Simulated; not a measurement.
# Frequency calculation of C3H7B

The run: frequency calculation of C3H7B, SMILES C=CBC. Method and program: B3LYP/6-31G*, RKS.

The geometry was optimised with B3LYP/6-31G*. Figures and captions count atoms from 1; the log counts them from 0 in places.

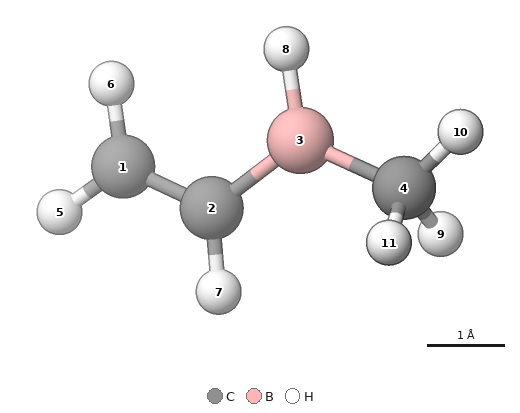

**Figure 1.** The structure (ball-and-stick view, seen at a tilt; atoms are numbered from 1 in the order of the input). Bond lengths as drawn: B–C 1.55 to 1.57 Å, B–H 1.20 Å, C–C 1.35 Å and C–H 1.09 to 1.10 Å.

### Input file
```yaml
crystal:
  periodic: [false, false, false]
  atoms:
    - symbol: C
      position_ang: [-1.825674, 0.401595, 0.977646]
    - symbol: C
      position_ang: [-0.948226, -0.125335, 0.104272]
    - symbol: B
      position_ang: [0.557931, 0.236769, 0.149657]
    - symbol: C
      position_ang: [1.596000, -0.373306, -0.862339]
    - symbol: H
      position_ang: [-2.889684, 0.165845, 0.971518]
    - symbol: H
      position_ang: [-1.498921, 1.101795, 1.744604]
    - symbol: H
      position_ang: [-1.340197, -0.822488, -0.641464]
    - symbol: H
      position_ang: [0.904059, 1.012401, 1.000922]
    - symbol: H
      position_ang: [1.297901, -0.144083, -1.897378]
    - symbol: H
      position_ang: [2.627987, -0.037447, -0.724589]
    - symbol: H
      position_ang: [1.584225, -1.472847, -0.802449]
basis:
  gaussian: {orbitals: "6-31G*"}
hamiltonian: {xc: {name: B3LYP}}
phonons: {temperatures: {t_min: 298.15, t_max: 298.15, t_step: 1}}
```

Run on 1 thread of Arm Neoverse V2, 24 GiB of memory available, shared host.

Command:
```bash
dft run molecule.yaml --threads 1 --pin off --max-ram 3480MiB --events-out events.jsonl --progress --plain --runs-dir runs
```

### Output
```
Functional definition: B3LYP
  name "B3LYP"
  parameter a0 = 0.2
  parameter ax = 0.72
  parameter ac = 0.81
  exchange = (1 - a0 - ax)*slater_x + ax*b88_x + a0*exact_x
  correlation = (1 - ac)*vwn_rpa_c + ac*lyp_c
897 factors; integrals over basis functions are off by at most 4.1e-4 eV
mean field evaluation 1: about -3894.4589 eV, gradient 5.2e1 eV
mean field evaluation 2: about -3893.3529 eV, gradient 5.5e1 eV
mean field evaluation 4: about -3901.0166 eV, gradient 3.3e0 eV
mean field evaluation 8: about -3901.0377 eV, gradient 2.0e-2 eV
mean field -3901.03771028 eV, -143.3604916343 hartree, gradient 2.4e-5 eV, S^2 0.000000; 0 other end points of the search recorded, 0 dependent functions left out
the calculation of the forces begins
reference -3901.03790841 eV, -143.3604989158 hartree; 15, 15 occupied and 59, 59 virtual orbitals, 897 factors
these checks for a lower state are left out or cut short: stability, starts, cluster_reference, orbital_swaps, neighbouring_geometries, increment
897 factors; integrals over basis functions are off by at most 4.1e-4 eV
mean field evaluation 16: about -3901.0374 eV, gradient 1.3e-1 eV
mean field -3901.03749558 eV, -143.3604837443 hartree, gradient 1.6e-6 eV, S^2 0.000000; 0 other end points of the search recorded, 0 dependent functions left out
[... from here on the field's lines of each further geometry are left out, up to the last ...]
the calculation of the forces begins
reference -3901.03789736 eV, -143.3604985094 hartree; 15, 15 occupied and 59, 59 virtual orbitals, 897 factors
these checks for a lower state are left out or cut short: stability, starts, cluster_reference, orbital_swaps, neighbouring_geometries, increment
897 factors; integrals over basis functions are off by at most 4.1e-4 eV
mean field -3901.03769696 eV, -143.3604911449 hartree, gradient 9.7e-6 eV, S^2 0.000000; 0 other end points of the search recorded, 0 dependent functions left out
the calculation of the forces begins
reference -3901.03789509 eV, -143.3604984261 hartree; 15, 15 occupied and 59, 59 virtual orbitals, 897 factors
WARN: phonons: modes at or below zero, which the zero-point energy, F, S and C_V leave out: 1, the lowest at -126.31 cm⁻¹. A minimum has none, and a first-order saddle one
Total energy: -3901.03790841 eV, -143.3604989158 hartree
Atom 0 at    -1.825674     0.401595     0.977646 Å, force    -0.000077    -0.000113     0.000760 eV/Å
Atom 1 at    -0.948226    -0.125335     0.104272 Å, force    -0.000568    -0.000295     0.000305 eV/Å
Atom 2 at     0.557931     0.236769     0.149657 Å, force    -0.001347    -0.000054     0.000164 eV/Å
Atom 3 at     1.596000    -0.373306    -0.862339 Å, force     0.000183    -0.000137    -0.000701 eV/Å
Atom 4 at    -2.889684     0.165845     0.971518 Å, force     0.000055     0.000369    -0.000235 eV/Å
Atom 5 at    -1.498921     1.101795     1.744604 Å, force     0.000552     0.000077    -0.000644 eV/Å
Atom 6 at    -1.340197    -0.822488    -0.641464 Å, force     0.000745     0.000068    -0.000036 eV/Å
Atom 7 at     0.904059     1.012401     1.000922 Å, force     0.000093    -0.000336    -0.000022 eV/Å
Atom 8 at     1.297901    -0.144083    -1.897378 Å, force     0.000157     0.000527    -0.000066 eV/Å
Atom 9 at     2.627987    -0.037447    -0.724589 Å, force    -0.000167     0.000005     0.000022 eV/Å
Atom 10 at     1.584225    -1.472847    -0.802449 Å, force     0.000376    -0.000111     0.000453 eV/Å
Dipole moment:    -0.157977    -0.060658    -0.031860 e Å
Vibrations: -126.31 109.64 238.50 420.64 553.91 586.23 806.08 931.49 991.31 996.63 1025.87 1064.15 1127.74 1214.30 1331.98 1368.06 1476.76 1491.03 1499.95 1677.33 2603.42 3013.88 3056.21 3110.75 3125.60 3141.40 3219.03 cm⁻¹, zero-point energy 2.490959 eV
```

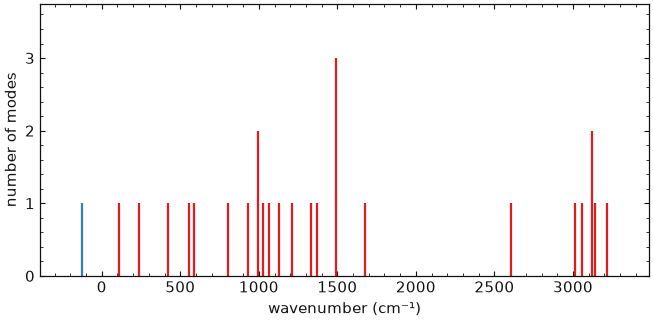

**Figure 2.** Harmonic vibrational wavenumbers from the force constants; neighbouring modes closer than 15 cm⁻¹ are counted in one stick, and imaginary ones are drawn at negative wavenumbers. 27 modes from 126i to 3219 cm⁻¹, 1 imaginary beyond 8i (126i cm⁻¹): a first-order saddle point, if the geometry is stationary.

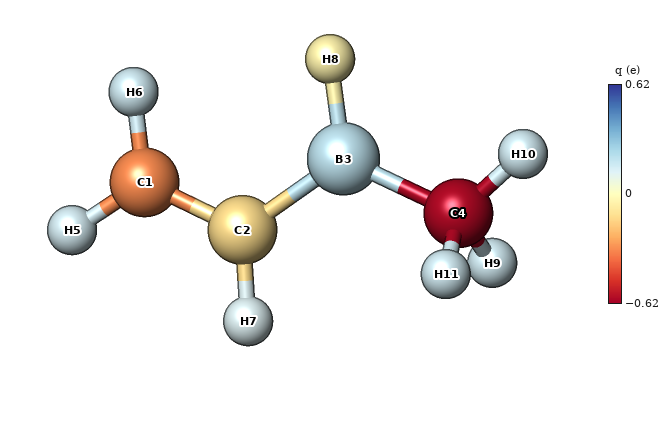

**Figure 3.** Mulliken charges, as the colour of each atom (ball-and-stick view, seen at a tilt; atoms are numbered from 1 in the order of the input; Mulliken charges depend strongly on the basis). By element: C −0.59 to −0.13, B +0.20 and H −0.05 to +0.16 e.

### Results in brief

| quantity | value |
| --- | --- |
| outcome | converged |
| total energy | −143.360499 hartree |
| basis functions | 74 |
| largest force | 0.001 eV/Å |
| zero-point energy | 0.091541 hartree |
| dipole moment | 0.83 D |
| wavenumbers, lowest and highest | 126i and 3219 cm⁻¹ |
| wall time | 1.7 min |
| peak memory | 0.14 GiB |
